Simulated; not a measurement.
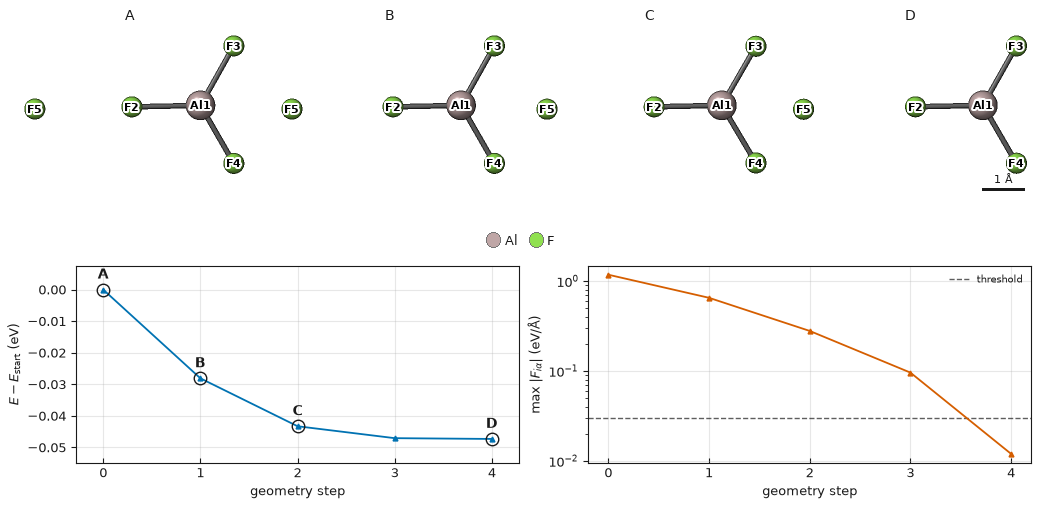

Frames of a relaxation of AlF4 (multiplicity 2), marked on the history of the run. A ball-and-stick model, seen at a tilt.

The run was meant to prepare an end point of a later path (reaction) calculation, from a guessed geometry; whether the relaxed structure still is that end point isn't judged here.

These are results of UHF/def2-SVP, not measurements. Set-up: collinear spin; force threshold 0.03 eV/Å; at most 50 steps.

Question: Describe the path.

Answer: The largest move after the best rigid fit is that of F5, 0.27 Å. By element the largest moves are F 0.27 Å, Al 0.06 Å. Near-neighbour distances that change, for instance: Al1–F2 1.659 → 1.631 Å. After 4 geometry steps the energy has fallen by 0.047 eV. The largest force component goes from 1.2 to 0.012 eV/Å. From step 0 to 1: F5 moves most (0.07 Å), energy −0.028 eV. From step 1 to 2: F5 moves most (0.12 Å), energy −0.015 eV. From step 2 to 4: F5 moves most (0.08 Å), energy −0.004 eV.

Limits of the set-up: the start holds two separate molecules, 2.3 Å apart at their closest, whose relative position is a soft coordinate and is computed without a dispersion correction; Hartree-Fock leaves out electron correlation.

The run behind this (5 atoms in its input) took 15 s of wall time on one thread of Intel Xeon Platinum 8488C (Sapphire Rapids), with a peak memory of 0.18 GiB. Command: `dft run input.yaml --threads 1 --pin off --max-ram 2048MiB --backend cpu --events-out ev --progress --plain --runs-dir out`. The host was shared with other jobs. The program was a development build.
